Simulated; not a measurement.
TaSiPd in the AlB2 type, space group P-6m2: Eliashberg function α²F against phonon energy.

Method: DFT PBE, scalar-relativistic, plane waves, PAW; PAW set soft_1. Settings: cutoff 420 eV, 6×6×8 k-mesh, Methfessel-Paxton occupations, smearing width 0.2 eV, 18×18×16 scattering mesh, 3×3×2 q-mesh, PAW set soft 1. The resistivity is not converged: the component that moves most changes by 39 % between the two finest meshes at 300 K. No spin–orbit coupling, which matters for Ta. The structure is a hand-built model.

The structure was built from a prototype and need not be the compound's stable phase.

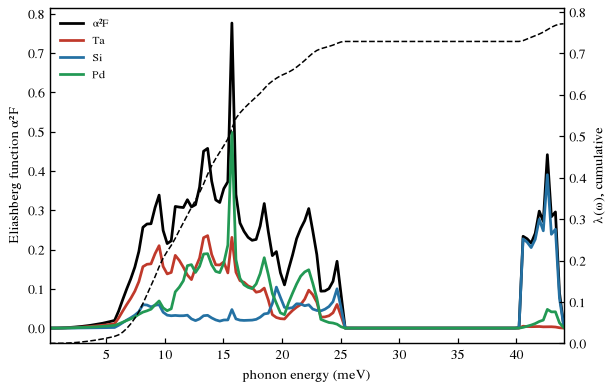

Eliashberg function α²F against phonon energy. The dashed line is the running λ.

Q: What are the main numbers here, and why do they look so?

The coupling constant from the curve is λ = 0.77; modes below 13.6 meV give half. Distinct peaks of the Eliashberg function α²F (α²F) stand at 9.5, 13.6, 15.7, 18.5 and 42.7 meV; the one at 15.7 meV is strongest. λ = 2∫α²F(ω)/ω dω weights soft modes most: the lower half of the spectrum holds 74 % of the area but 87 % of λ.

The Eliashberg function α²F has structure finer than the step of the table below, so its rows give means over 2.5 meV, whole bins alone (the curve runs from 0.173 to 44.1 meV). Peaks (meV: height): α²F 9.50: 0.338, 13.65: 0.457, 15.72: 0.776, 42.67: 0.441; Ta 9.50: 0.210, 10.88: 0.185, 13.65: 0.235, 15.72: 0.231; Si 19.52: 0.104, 24.70: 0.1, 42.67: 0.390; Pd 15.72: 0.498, 18.48: 0.179, 22.29: 0.148.

The Eliashberg function α²F by phonon energy; means over each step:

```
phonon energy (meV)      α²F       Ta       Si       Pd
                2.5  0.00344  0.00194   2.9e-4  0.00116
                5.0   0.0192   0.0111  0.00230  0.00575
                7.5    0.172    0.104   0.0371   0.0303
               10.0    0.275    0.170   0.0427   0.0630
               12.5    0.353    0.170   0.0277    0.155
               15.0    0.409    0.172   0.0254    0.212
               17.5    0.254    0.104   0.0244    0.126
               20.0    0.175   0.0374   0.0634   0.0745
               22.5    0.213   0.0631   0.0527   0.0973
               25.0   0.0689   0.0232   0.0393  0.00628
               27.5        0        0        0        0
               30.0        0        0        0        0
               32.5        0        0        0        0
               35.0        0        0        0        0
               37.5        0        0        0        0
               40.0   0.0753  0.00139   0.0726  0.00133
               42.5    0.278  0.00320    0.249   0.0264
```

Measured cost: 3.5 min on 4 threads of Intel Xeon Platinum 8259CL at 2.50GHz (Skylake/Cascade Lake), shared host (DFPT phonons and electron-phonon coupling, PBE, TaSiPd, 3 atoms, k-mesh 6×6×8, cutoff 420 eV, q-mesh 3×3×2, dense mesh 18×18×16).

[Logs are printed without paths, hosts, clocks, repeated set-up lines and the standing remarks that a program may print on its own settings, such as how far it seeks lower states.]

[Hosts, paths, dates, database ids (printed as entryN), source tags and the programs' standing remarks are cut or masked in the printed files.]
